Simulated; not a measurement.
# Relaxing 56SiO₂–25CaO–19BaO (mol %) glass with density-functional theory

A 56SiO₂–25CaO–19BaO (mol %) glass at 3.34 g/cm³. The cell comes from a melt at 4000 K, run with the pair potential of Pedone and co-workers (2006) and cooled to 300 K at 10 K/ps. After that the atoms were relaxed with PBE in the fixed cell. The plots compare the cell that the potential left with the relaxed one, as smoothed shares.

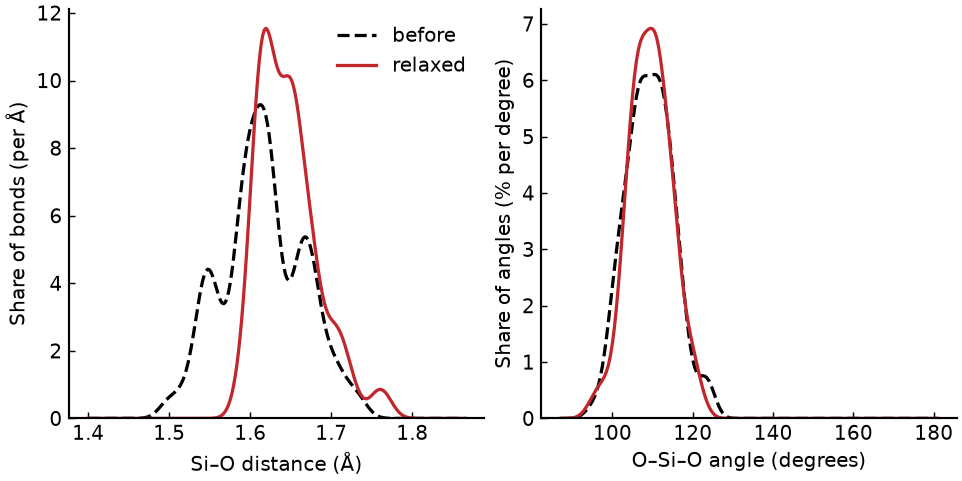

The mean Si–O bond goes from 1.616 to 1.647 Å, and its spread from 0.050 to 0.037 Å. The O–Si–O angles average 109.3° before and 109.4° after, with standard deviations of 5.8° and 5.2°. The relaxation frees 90 meV per atom; the start was a snapshot at 300 K, so about 39 meV of it is heat, and part of the first spread is thermal motion. No Si atom changes its number of O neighbours.

Unless a measurement is named, the values are calculated.

Measured cost of the runs behind these results (PBE, Ba3Ca4Si9O25, 82 atoms, k-mesh 1×1×1, cutoff 420 eV), all on 4 threads of Arm Neoverse V1, shared host:

| run | wall time |
| --- | --- |
| SCF | 12 s |
| relaxation of atoms | 1.8 min |
